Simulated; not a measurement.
Eu2Ga4C: geometry relaxation (part 1 of 3)

The run: geometry relaxation of Eu2Ga4C (slab, 7 atoms in the cell). Method and program: DFT PBE, scalar-relativistic, plane waves, PAW, spin-polarised.

The input holds or restrains some coordinates. Forces given for the steps count only the free coordinates. It belongs to a series of runs on one base structure; here: C over the place (0/4, 1/4) of the surface cell, its height relaxed. Figures and captions count atoms from 1; the log counts them from 0 in places.

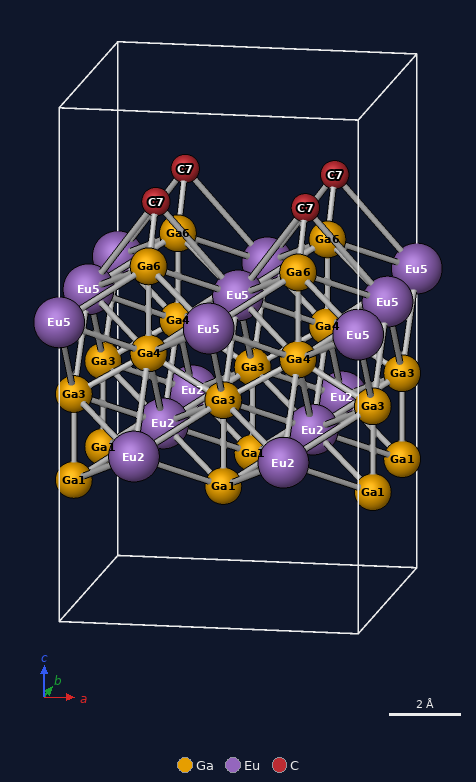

**Figure 1.** The starting structure (ball-and-stick view of the 2 × 2 repeat of the cell, with the vacuum cut short, seen slightly off an axis; atoms are numbered from 1 in the order of the input). An atom can appear more than once, as a periodic image.

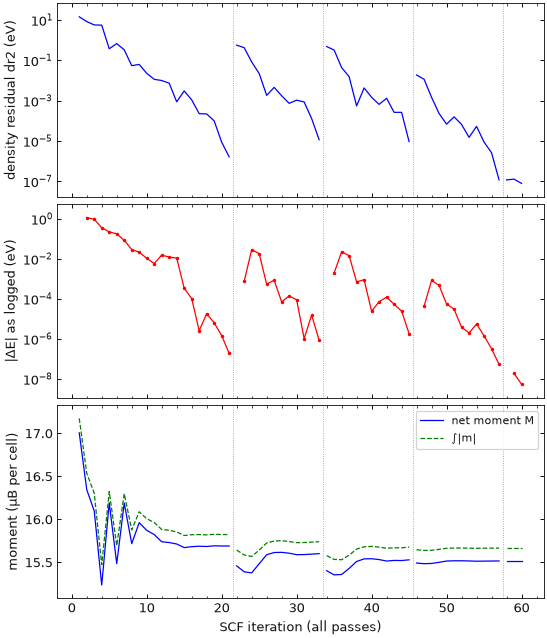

**Figure 2.** Convergence of the self-consistent field: density residual dr2, size of the energy change and magnetic moment against the SCF iteration. The dotted lines part the SCF passes of the relaxation: geometry steps, rejected trials and re-solves on a re-selected basis. The 5 passes take 3 to 21 iterations each, 60 in all. The net moment goes from 17.0 to 15.5 μB per cell.

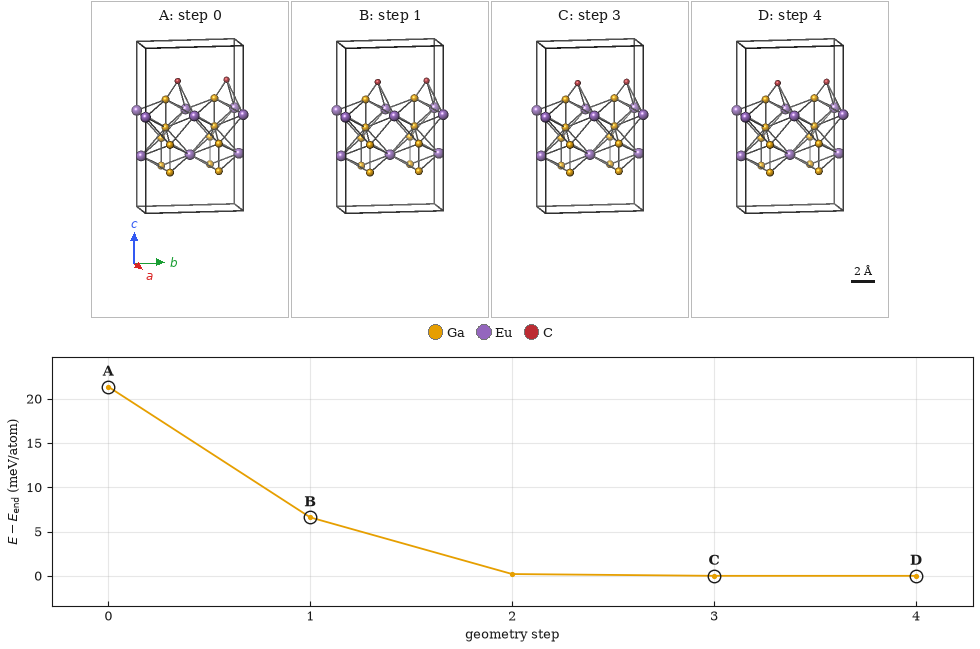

**Figure 3.** Frames of the restrained relaxation (ball-and-stick view of the 1 × 2 repeat of the cell, with the vacuum cut short, seen slightly off an axis) above the curves, on which the letters mark them (the first geometry is step 0 here and step 1 in the log).

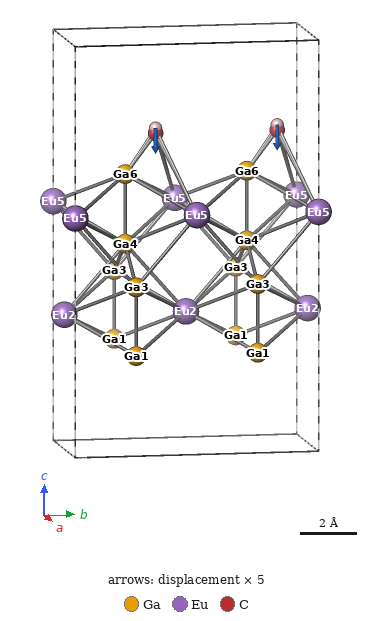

**Figure 4.** Start (faint) and end (solid) with the displacements as blue arrows, magnified 5 times (ball-and-stick view of the 1 × 2 repeat of the cell, with the vacuum cut short, seen slightly off an axis). The largest move is that of C7, 0.19 Å. Ga and Eu stay in place. The cell stays as it was. Among the contacts that change: Ga6–C7 1.981 → 1.828 Å, Eu5–C7 3.766 → 3.624 Å. Among the angles that change: Eu5–C7–Ga6 62.2° → 66.3°, Ga4–Ga6–C7 145.9° → 142.5°, Eu5–C7–Eu5 70.0° → 73.2°. After 4 geometry steps the energy has fallen by 21.4 meV per atom. Largest force component: 1.4 eV/Å at the start, 0.00034 eV/Å at the end. (Atoms are counted from 1 in the order of the input.)

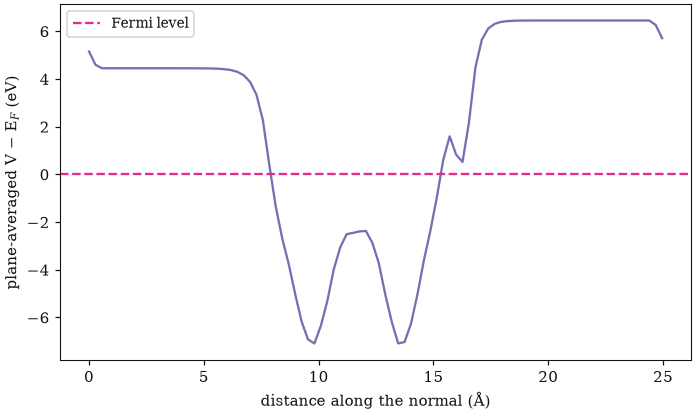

**Figure 5.** Plane average of the electrostatic potential energy of an electron across the cell, from the Fermi level. The vacuum level lies 6.45 eV above the Fermi level on the upper side and 4.45 eV on the lower.

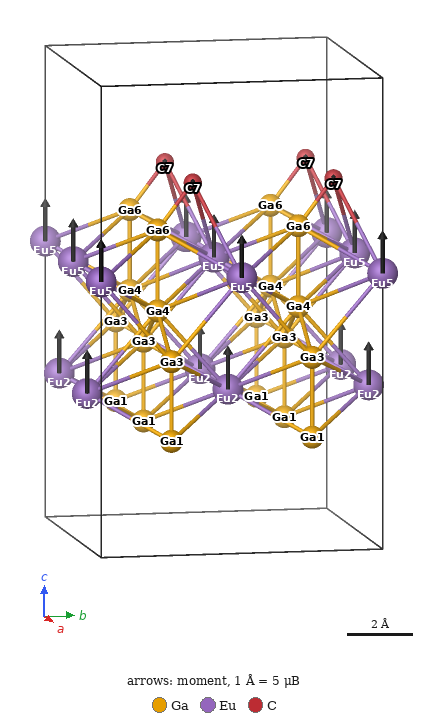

**Figure 6.** Magnetic moments of the sites as black arrows (ball-and-stick view of the 2 × 2 repeat of the cell, with the vacuum cut short, seen slightly off an axis; atoms are numbered from 1 in the order of the input); small moments hardly show. The run is collinear, so the axis drawn is arbitrary. Site moments: Eu2 (6.85 μB); Eu5 (6.78 μB); C7 (0.59 μB); Ga1 (0.05 μB). They are counted near the atoms and needn't add up to the moment of the cell.

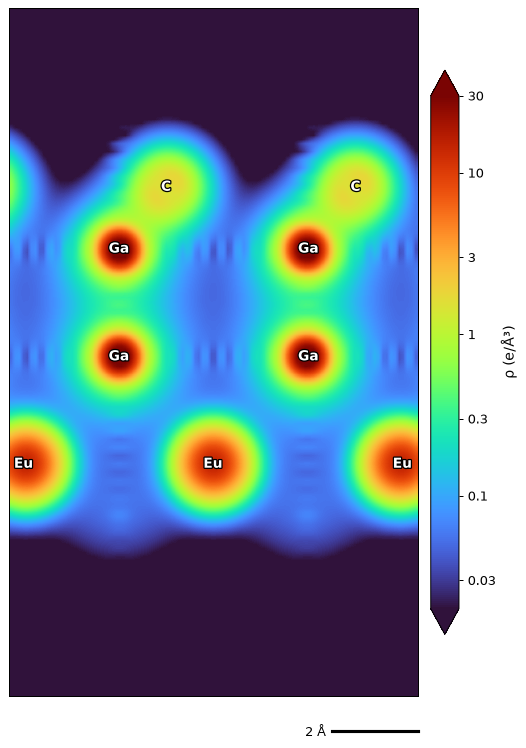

**Figure 7.** Valence charge density (pseudo) on the (100) plane of the calculation cell, a cut from vacuum to vacuum. Ga–C (1.83 Å): the density is about 0.93 e/Å³ at the midpoint. Eu–Ga (3.36 Å): ρ is about 0.11 e/Å³ halfway. The density dies away to nearly zero in the vacuum. The fields are those of the smooth PAW valence density.

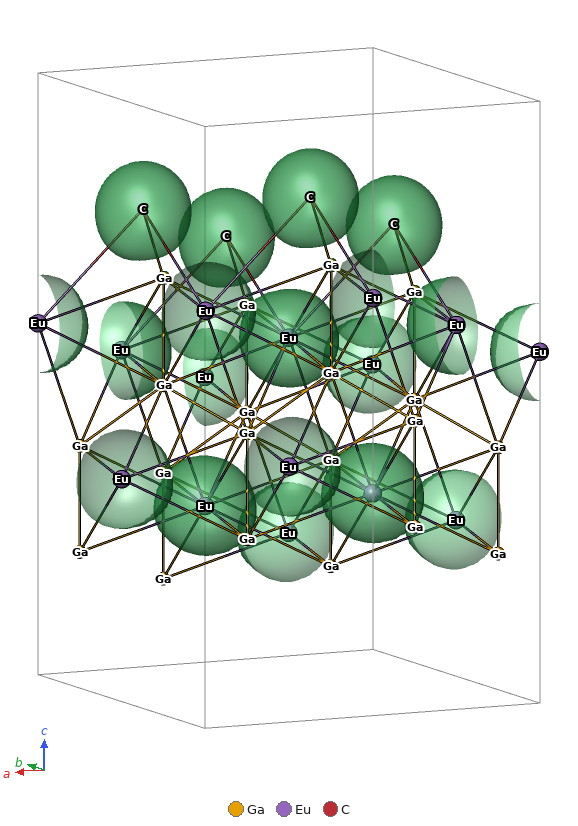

**Figure 8.** Isosurfaces of the magnetisation density (up minus down) at +0.05 (green) and −0.05 e/Å³ (red), seen at an oblique angle. Sticks mark near contacts. The cell of the calculation (7 atoms) carries 15.5 μB net. Only one sign reaches the isovalue.

The input and output of the run follow.

The input
```yaml
crystal:
  lattice:
    - [4.3214327188, 0.0, 0.0]
    - [0.0, 4.4453947277, 0.0]
    - [0.0, 0.0, 25.2374508587]
  atoms:
    - { symbol: Ga, position: [0.0, 0.5, 0.336801052] }
    - { symbol: Eu, position: [0.5, 0.0, 0.38623117], spin: 7.51 }
    - { symbol: Ga, position: [0.0, 0.5, 0.4356612878] }
    - { symbol: Ga, position: [0.5, 0.5, 0.4861178031] }
    - { symbol: Eu, position: [0.0, 0.0, 0.5372432564], spin: 7.52 }
    - { symbol: Ga, position: [0.5, 0.5, 0.5862948818] }
    - { symbol: C, position: [0.5, 0.75, 0.651277673], spin: 2.0 }
basis:
  ecutwfc: 420
kpoints:
  mp_grid: { grid: [7, 7, 1] }
hamiltonian:
  xc: pbe
scf:
  occupations: { method: gaussian, width: 0.1 }
  lower_state_search: "off"
output:
  forces: true
  eigenvalues: true
  populations: true
  write_density: true
  write_potential: true
  elf: true
  volumetric_format: npy
magnetization:
  spin_polarized: true
relax:
  adjacent_minimum: "off"
  f_tol: 0.02
  max_steps: 25
  constraints: [{ sites: [0, 1, 2, 3, 4, 5] }, { site: 6, fix: xy }]
efield:
  axis: 3
  dipole_correction: true
  ramp_width: 0.04
```

Command:
```bash
dft run input.yaml --threads 4 --pin off --max-ram 10240MiB --backend cpu --events-out ev --progress --plain --runs-dir out
```

What the program printed
```
Eu: projections on atomic orbitals take those of the free atom [Kr 4d10] 4f7 5s2 5p6 5d0 6s2, of charge +0.00 (hamiltonian.pseudopotentials.projection_atoms); the dataset's partial waves leave at most 1.0e-3 of an orbital's norm unspanned inside its sphere
Engine: dft, aarch64-unknown-linux-gnu
Pseudopotentials: kind: paw
Pseudopotential: Ga, paw, valence charge 13, recommended cutoff 420 eV (normal), Ga.paw
Pseudopotential: Eu, paw, valence charge 17, recommended cutoff 420 eV (normal), Eu.paw
Pseudopotential: C, paw, valence charge 4, recommended cutoff 420 eV (normal), C.paw
Functional definition: PBE
  parameter kappa = 0.804
  parameter beta = 0.06672455060314922
  exchange = pbe_x(kappa = kappa, mu = beta*pi^2/3)
  correlation = pbe_c(beta = beta)
Crystal: 7 atoms, lattice volume = 484.823 Å³
Basis set: ecut = 420 eV, 9505 PW (Γ), exchange–correlation on 60×60×360 points (8 copies of the dense FFT grid, shifted against one another)
Bands: 65, of which v1, the nominal top of the filled ones, is band 45 counted from 1 (44 counted from 0)
Symmetry: 2 space group operations
k-points: 16 of 49 (time reversal used)
Non-local potential: Ga, projectors of the file, l = 0: 2, l = 1: 2, l = 2: 3, l = 3: 1
Non-local potential: Eu, projectors of the file, l = 0: 3, l = 1: 2, l = 2: 2, l = 3: 3
Non-local potential: C, projectors of the file, l = 0: 2, l = 1: 2, l = 2: 1
PAW form: soft (Blöchl's): semilocal exchange-correlation on the pseudo side does not see the compensation charge
PAW one-centre angular grid: Ga, 590 points (default); XC on 64 Gauss nodes
PAW one-centre angular grid: Eu, 590 points (default); XC on 64 Gauss nodes
PAW one-centre angular grid: C, 110 points (default); XC on 64 Gauss nodes
Initial density: superposition of atomic densities (neutral atoms: chi_scale 0, normalization atom)
Starting moments: Σ|m| = 17.03 μB on 3 of 7 sites
Initial wavefunctions: pseudopotential atomic-orbital guess
Functional: x = pbe(κ = 0.804, μ = 0.2195149727645171), c = pbe(β = 0.06672455060314922)
```

Timing: the PBE relaxation behind this (7 atoms in its input) took 3.7 min (wall time) on 4 threads of Arm Neoverse V1, with a peak memory of 1.6 GiB. The host was shared, and the program was a development build.
